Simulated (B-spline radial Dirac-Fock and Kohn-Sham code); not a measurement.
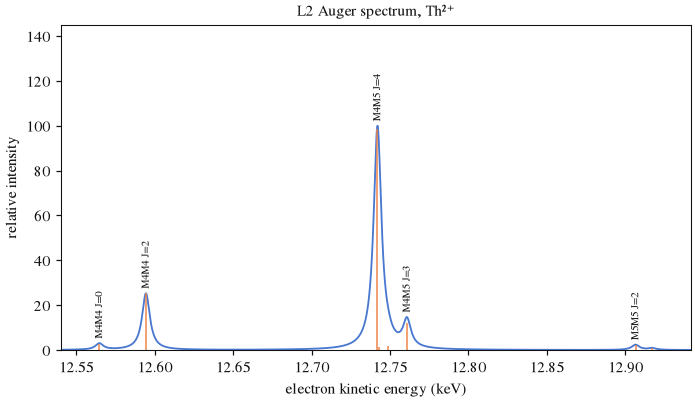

The Auger multiplet of an L2 hole with both final holes in M45, lines labelled by the leading pair of holes and J, broadened by 6.0 eV full width. Kinetic energies count from the vacuum level; very weak lines are left out. Lines are named by their largest jj component, which in light atoms can differ from the customary names. The figure is for thorium in charge state +2 (Th²⁺) in the configuration [Rn] 5f1 6d1. Method: Dirac–Fock ΔSCF energies in intermediate coupling of the two holes, Coulomb rates, valence shells as spectators (computed with a B-spline radial code).

Q: How wide is the L2 level from this decay?

A: 0.720 eV from this multiplet.

Q: Which line is strongest?

A: L2-M4M5 J=4 at 12.74 keV, 68 % of the multiplet.
